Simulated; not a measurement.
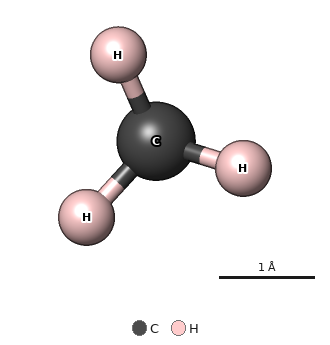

*The structure as given in the input (ball-and-stick view, seen at a tilt).*

Bond lengths as drawn: C–H 1.09 Å.

# CH3: geometry relaxation

- system: CH3, multiplicity 2
- method: PBE0/def2-SVP, UKS

Figures and captions count atoms from 1; the log counts them from 0 in places.

Input:
```yaml
basis:
  gaussian: {orbitals: def2-SVP}
crystal:
  periodic: [false, false, false]
  atoms:
    - {symbol: C, position_ang: [0.000000, -0.000000, -0.000000]}
    - {symbol: H, position_ang: [0.159000, -0.243200, 1.050200]}
    - {symbol: H, position_ang: [0.119700, -0.899500, -0.603300]}
    - {symbol: H, position_ang: [0.728100, 0.747400, -0.313900]}
magnetization: {spin_polarized: true, initial_magnetization: 1}
hamiltonian: {xc: pbe0}
relax: {}
```

Hardware: 1 thread of Arm Neoverse V2, 24 GiB of memory available, shared host.

Command:
```bash
dft run run.yaml --threads 1 --pin off --max-ram 3480MiB --events-out events.jsonl --progress --plain --runs-dir runs
```

Output:
```
The last accepted step is kept in runs//last_step.txt (removed where the run ends without a failure and the disk answers)
Functional definition: PBE0
  name "PBE0"
  parameter a = 0.25
  parameter kappa = 0.804
  parameter beta = 0.06672455060314922
  exchange = (1 - a)*pbe_x(kappa = kappa, mu = beta*pi^2/3) + a*exact_x
  correlation = pbe_c(beta = beta)
329 factors; integrals over basis functions are off by at most 2.9e-4 eV
mean field evaluation 1: about -1079.7190 eV, gradient 1.8e1 eV
mean field evaluation 2: about -1080.0514 eV, gradient 1.6e1 eV
mean field evaluation 4: about -1081.4572 eV, gradient 1.8e-1 eV
mean field evaluation 8: about -1081.4560 eV, gradient 1.3e-3 eV
mean field -1081.45597958 eV, -39.7427742122 hartree, gradient 5.7e-5 eV, S^2 0.753045; 0 other end points of the search recorded, 0 dependent functions left out
the calculation of the forces begins
reference -1081.45599527 eV, -39.7427747891 hartree; 5, 4 occupied and 24, 25 virtual orbitals, 329 factors
relax step   1: F+E_penalty+E_count = -1081.45597958 eV  Δ(F+E_penalty+E_count) = +0.000e0 eV  max|allowed force component| = 1.628e0 eV/Å  Δτ_max = 0.0000 Å  (20 SCF iters, accepted)
these checks for a lower state are left out or cut short: starts, cluster_reference, orbital_swaps, neighbouring_geometries, increment
329 factors; integrals over basis functions are off by at most 3.5e-4 eV
mean field evaluation 16: about -1081.6762 eV, gradient 3.1e-4 eV
mean field -1081.67624819 eV, -39.7508689343 hartree, gradient 6.5e-6 eV, S^2 0.754064; 0 other end points of the search recorded, 0 dependent functions left out
the calculation of the forces begins
reference -1081.67626433 eV, -39.7508695277 hartree; 5, 4 occupied and 24, 25 virtual orbitals, 329 factors
relax step   2: F+E_penalty+E_count = -1081.67624819 eV  Δ(F+E_penalty+E_count) = -2.203e-1 eV  max|allowed force component| = 7.969e-1 eV/Å  Δτ_max = 0.1295 Å  (24 SCF iters, accepted)
these checks for a lower state are left out or cut short: starts, cluster_reference, orbital_swaps, neighbouring_geometries, increment
329 factors; integrals over basis functions are off by at most 3.4e-4 eV
mean field -1081.73950975 eV, -39.7531937540 hartree, gradient 4.0e-6 eV, S^2 0.754396; 0 other end points of the search recorded, 0 dependent functions left out
the calculation of the forces begins
reference -1081.73952597 eV, -39.7531943501 hartree; 5, 4 occupied and 24, 25 virtual orbitals, 329 factors
relax step   3: F+E_penalty+E_count = -1081.73950975 eV  Δ(F+E_penalty+E_count) = -6.326e-2 eV  max|allowed force component| = 1.770e-1 eV/Å  Δτ_max = 0.1363 Å  (24 SCF iters, accepted)
these checks for a lower state are left out or cut short: starts, cluster_reference, orbital_swaps, neighbouring_geometries, increment
329 factors; integrals over basis functions are off by at most 3.4e-4 eV
mean field -1081.74092176 eV, -39.7532456443 hartree, gradient 2.2e-5 eV, S^2 0.754467; 0 other end points of the search recorded, 0 dependent functions left out
the calculation of the forces begins
reference -1081.74093801 eV, -39.7532462416 hartree; 5, 4 occupied and 24, 25 virtual orbitals, 329 factors
relax step   4: F+E_penalty+E_count = -1081.74092176 eV  Δ(F+E_penalty+E_count) = -1.412e-3 eV  max|allowed force component| = 1.036e-2 eV/Å  Δτ_max = 0.0065 Å  (20 SCF iters, accepted)
these checks for a lower state are left out or cut short: starts, cluster_reference, orbital_swaps, neighbouring_geometries, increment
329 factors; integrals over basis functions are off by at most 3.4e-4 eV
mean field evaluation 32: about -1081.7423 eV, gradient 1.7e-2 eV
mean field -1081.74092641 eV, -39.7532458154 hartree, gradient 1.7e-5 eV, S^2 0.754463; 0 other end points of the search recorded, 0 dependent functions left out
the calculation of the forces begins
reference -1081.74094267 eV, -39.7532464127 hartree; 5, 4 occupied and 24, 25 virtual orbitals, 329 factors
relax step   5: F+E_penalty+E_count = -1081.74092641 eV  Δ(F+E_penalty+E_count) = -4.656e-6 eV  max|allowed force component| = 7.494e-5 eV/Å  Δτ_max = 0.0003 Å  (15 SCF iters, accepted)
```

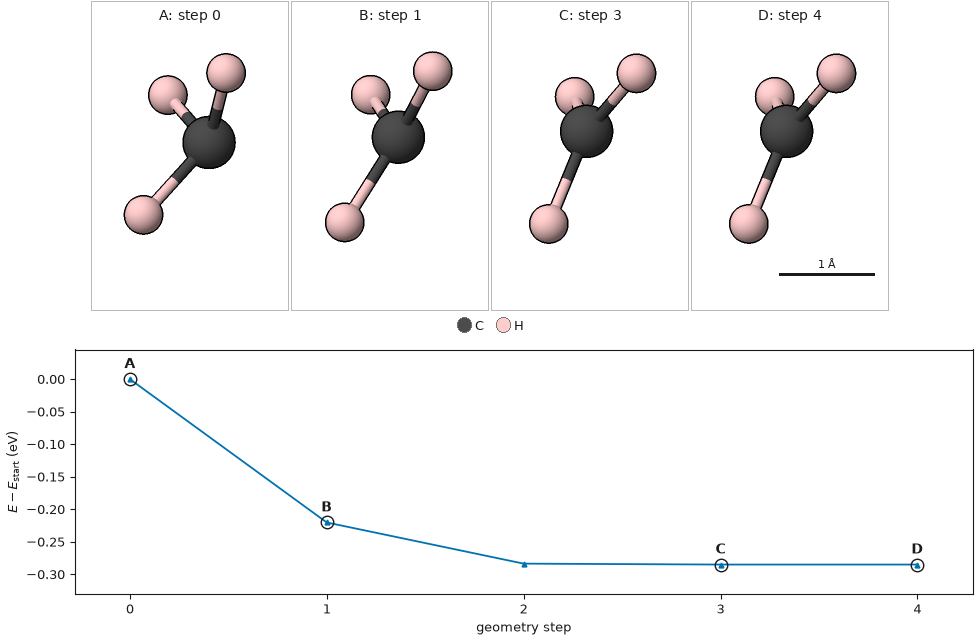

*Frames of the relaxation (ball-and-stick view, seen at a tilt) above the curves, on which the letters mark them (the first geometry is step 0 here and step 1 in the log).*

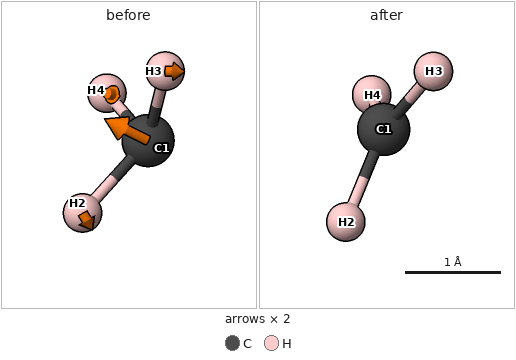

*Before (left) and after (right) the relaxation, at one scale (ball-and-stick view, seen at a tilt). The orange arrows give the displacements, magnified 2 times.*

Over 4 geometry steps the energy falls by 0.285 eV. The largest force component goes from 1.6 to under 0.0001 eV/Å. The atom that moves furthest after the best rigid fit is C1 (0.27 Å). Largest moves by element: C 0.27 Å, H 0.11 Å. Among the angles that change: H2–C1–H3 109.5° → 120.0°. (Atoms are counted from 1 in the order of the input.)

```
329 factors; integrals over basis functions are off by at most 3.4e-4 eV
mean field -1081.74092641 eV, -39.7532458154 hartree, gradient 1.7e-5 eV, S^2 0.754463; 1 other end points of the search recorded, 0 dependent functions left out
the calculation of the forces begins
reference -1081.74094267 eV, -39.7532464127 hartree; 5, 4 occupied and 24, 25 virtual orbitals, 329 factors
Total energy: -1081.74094267 eV, -39.7532464127 hartree
Atom 0 at     0.251691    -0.098821     0.033248 Å, force     0.000023    -0.000010    -0.000000 eV/Å
Atom 1 at     0.064259    -0.217130     1.100794 Å, force    -0.000020    -0.000005     0.000075 eV/Å
Atom 2 at     0.022566    -0.913617    -0.654059 Å, force    -0.000025    -0.000057    -0.000049 eV/Å
Atom 3 at     0.668284     0.834269    -0.346983 Å, force     0.000022     0.000071    -0.000025 eV/Å
Dipole moment:     0.000005    -0.000002     0.000001 e Å
```

Trajectory as extended XYZ (Å, eV, eV/Å), 5 frames, from step=1 to step=5:
```
4
Properties=species:S:1:pos:R:3:forces:R:3 step=1 energy=-1081.45598
C     0.0000    0.0000    0.0000    1.6283  -0.6409   0.2152
H     0.1590   -0.2432    1.0502   -0.6364   0.1540   0.4595
H     0.1197   -0.8995   -0.6033   -0.6571  -0.1915  -0.4131
H     0.7281    0.7474   -0.3139   -0.3349   0.6784  -0.2615
4
Properties=species:S:1:pos:R:3:forces:R:3 step=2 energy=-1081.67625
C     0.1196   -0.0470    0.0158    0.7969  -0.3130   0.1053
H     0.1074   -0.2350    1.1116   -0.1615   0.1699  -0.6283
H     0.0655   -0.9347   -0.6515   -0.1383   0.5571   0.3469
H     0.7143    0.8213   -0.3429   -0.4970  -0.4140   0.1760
4
Properties=species:S:1:pos:R:3:forces:R:3 step=3 energy=-1081.73951
C     0.2456   -0.0964    0.0324    0.0128  -0.0050   0.0017
H     0.0672   -0.2174    1.0962   -0.0354  -0.0180   0.1770
H     0.0257   -0.9107   -0.6507   -0.0424  -0.1338  -0.1149
H     0.6684    0.8292   -0.3450    0.0650   0.1569  -0.0638
4
Properties=species:S:1:pos:R:3:forces:R:3 step=4 energy=-1081.74092
C     0.2516   -0.0988    0.0332    0.0002  -0.0001   0.0000
H     0.0642   -0.2172    1.1011    0.0017   0.0012  -0.0104
H     0.0225   -0.9138   -0.6542    0.0022   0.0079   0.0067
H     0.6684    0.8345   -0.3471   -0.0041  -0.0090   0.0037
4
Properties=species:S:1:pos:R:3:forces:R:3 step=5 energy=-1081.74093
C     0.2517   -0.0988    0.0332    0.0000   0.0000   0.0000
H     0.0643   -0.2171    1.1008    0.0000   0.0000   0.0001
H     0.0226   -0.9136   -0.6541    0.0000  -0.0001   0.0000
H     0.6683    0.8343   -0.3470    0.0000   0.0001   0.0000
```

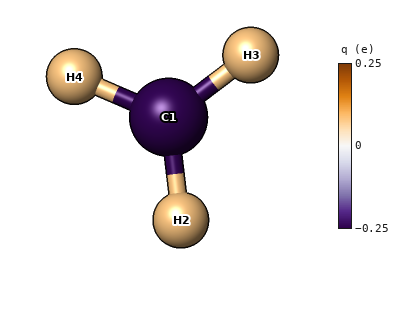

*Mulliken charges, as the colour of each atom (ball-and-stick view, seen on its broad side; atoms are numbered from 1 in the order of the input).*

By element: C −0.24 and H +0.08 e.

Key numbers:

| quantity | value |
| --- | --- |
| outcome | converged |
| total energy | −39.753246 hartree |
| basis functions | 29 |
| largest force | 0.000 eV/Å |
| ⟨S²⟩ | 0.754 |
| SCF solution under orbital rotations | stable |
| dipole moment | 0.00 D |
| wall time | 2.3 s |
| peak memory | 0.085 GiB |
